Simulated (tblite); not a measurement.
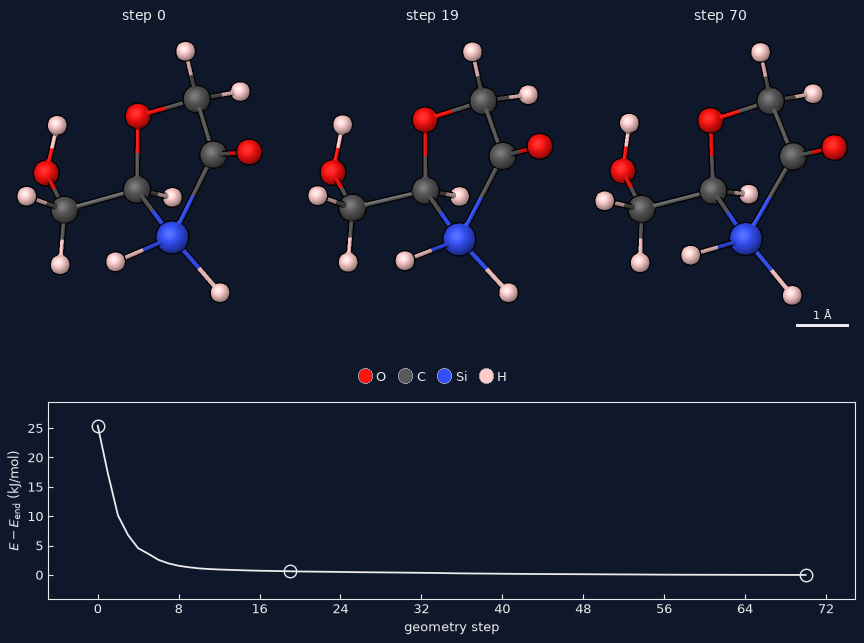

Frames of a relaxation of C$_{4}$H$_{8}$O$_{3}$Si, marked on the history of the run. A ball-and-stick model, seen from a free direction.

Level of theory: GFN2-xTB geometry optimisation, gas phase in tblite 0.8.0. 

Q: What happens along the run?

A: The atom that moves furthest after the best rigid fit is an O atom (0.24 Å). Largest moves by element: O 0.24 Å, H 0.19 Å, C 0.08 Å, Si 0.06 Å. Among the contacts that change: C–Si 1.884 → 1.931 Å, C–O 1.441 → 1.399 Å, H–Si 1.486 → 1.458 Å, C–O 1.231 → 1.203 Å. Bond angles that change, for instance: O–C–Si 121.1° → 129.9°, O–C–C 129.4° → 124.0°, O–C–Si 108.9° → 103.6°. The energy falls by 25.4 kJ/mol in 70 geometry steps. The run took 0.39 s on 1 thread of Arm Neoverse V2, on a shared host. From step 0 to 19: O atoms move most (0.13 Å), energy −24.8 kJ/mol. From step 19 to 70: an O atom moves most (0.16 Å), energy −0.62 kJ/mol.

```tsv
step	E − E(0), kJ/mol
0	0.00
1	-8.10
2	-15.28
3	-18.64
4	-20.88
5	-21.82
6	-22.85
7	-23.45
8	-23.86
9	-24.11
10	-24.30
13	-24.55
16	-24.70
19	-24.80
23	-24.89
26	-24.96
29	-25.01
32	-25.06
35	-25.13
38	-25.19
42	-25.25
45	-25.28
48	-25.30
51	-25.33
54	-25.35
57	-25.38
61	-25.40
64	-25.41
67	-25.42
70	-25.42
```
